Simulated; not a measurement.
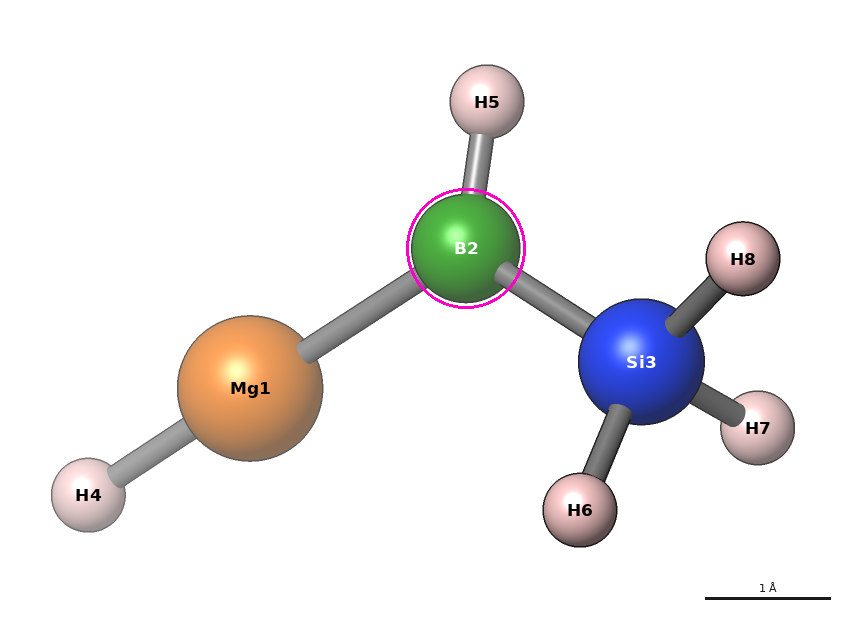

Orthographic view. Depth is shown by fading: the farther an atom, the more it takes the colour of the background. The geometry was computed by an optimisation with PBE0-D4/def2-TZVP. No frequency run is at hand to confirm it as a minimum.

Name the neighbours of the circled atom.

The circled atom is B2; it is bonded to Mg1, Si3, H5.

Which two atoms are farthest apart in space?

H4 and H8, 6.71 Å.

Of Si3 and H7, which is nearer the viewer?

Si3; the bond to H7 points away from the viewer, so it looks shorter than its 1.50 Å.

Which atom is farthest from the viewer?

H4, 2.0 Å behind the mean position.

Time and hardware: the PBE0-D4/def2-TZVP run behind this (8 atoms in its input) took 22 s of wall time on 2 threads of Arm Neoverse V1. The host was shared with other jobs. The program was a development build.
